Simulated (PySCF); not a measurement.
**Run report: Ir⁷¹⁺, atomic calculation**

- system: Ir⁷¹⁺, configuration 1s2 2s2 2p2, multiplicity 3.
- method: unrestricted PBE, even-tempered 18s13p5d5f4g, spin-free X2C-1e, Gaussian nucleus (PySCF)

Input:
```python
from pyscf import gto, scf, dft, mp, cc
mol = gto.M(atom="Ir 0 0 0", charge=71, spin=2, symmetry="D2h",
            basis=gto.etbs([(0, 18, 51, 2.2), (1, 13, 66, 2.2), (2, 5, 250, 2.4), (3, 5, 370, 2.4), (4, 4, 550, 2.4)]),
            nucmod="G")
mf = dft.UKS(mol, xc="PBE").sfx2c1e()
mf.irrep_nelec = {'Ag': (2, 2), 'B1u': (1, 0), 'B2u': (1, 0)}
mf.kernel()
```

The script is an equivalent of what the driver set up; the driver started from orbitals of its own, so the log can be shorter than this script's would be, and it computed the properties (radii, ⟨L²⟩, response) afterwards. It held the occupations shell by shell, which the script's counts by irreducible representation don't always enforce.

Hardware: 1 CPU thread, shared host.

Output (extracts):
```
damping factor = 0
level_shift factor = 0
DIIS = <class 'pyscf.scf.diis.CDIIS'>
diis_start_cycle = 1
diis_space = 10
diis_damp = 0
SCF conv_tol = 1e-09
SCF conv_tol_grad = None
number electrons alpha = 4  beta = 2
XC functionals = PBE
    J. P. Perdew, K. Burke, and M. Ernzerhof.,  Phys. Rev. Lett. 77, 3865 (1996)
    J. P. Perdew, K. Burke, and M. Ernzerhof.,  Phys. Rev. Lett. 78, 1396 (1997)
    J. P. Perdew, K. Burke, and M. Ernzerhof.,  Phys. Rev. Lett. 77, 3865 (1996)
    J. P. Perdew, K. Burke, and M. Ernzerhof.,  Phys. Rev. Lett. 78, 1396 (1997)
cycle= 1 E= -9418.53254673968  delta_E= -0.0118  |g|= 0.0171  |ddm|= 0.00448
cycle= 2 E= -9418.53254688437  delta_E= -1.45e-07  |g|= 0.000133  |ddm|= 1.55e-05
cycle= 3 E= -9418.53254688439  delta_E= -2e-11  |g|= 1.8e-06  |ddm|= 1.46e-07
converged SCF energy = -9418.53254688439  <S^2> = 2.0000071  2S+1 = 3.0000048
```

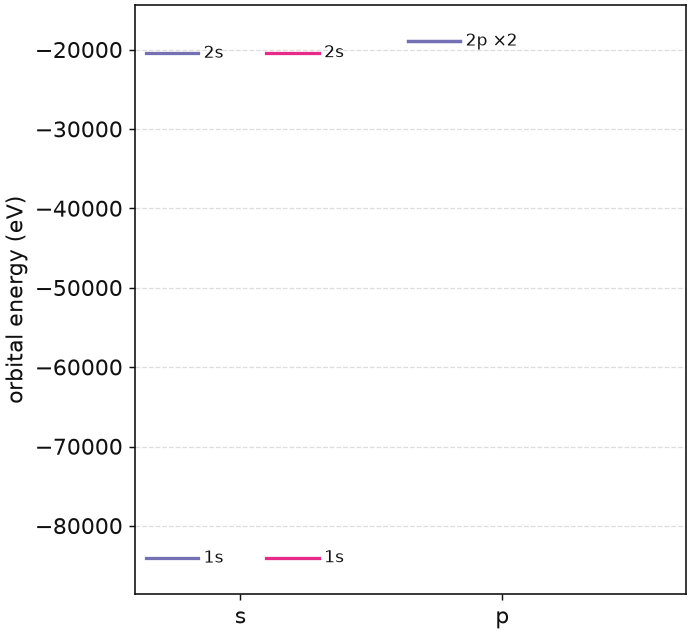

Figure 1. Orbital energies of the mean field, from the top down to −84.06 keV, by angular momentum, α spin at the left of each column and β at the right; ×n counts the orbitals under one label. The highest filled orbital is 2p α at −18.90 keV, the lowest empty one p α at −18.89 keV.

Key numbers:

```tsv
quantity	value
outcome	converged
total energy	−9418.5325 hartree
⟨S²⟩	2.000
⟨L²⟩	2.00
SCF iterations	3
CPU time	0.7 s (integrals apart)
```
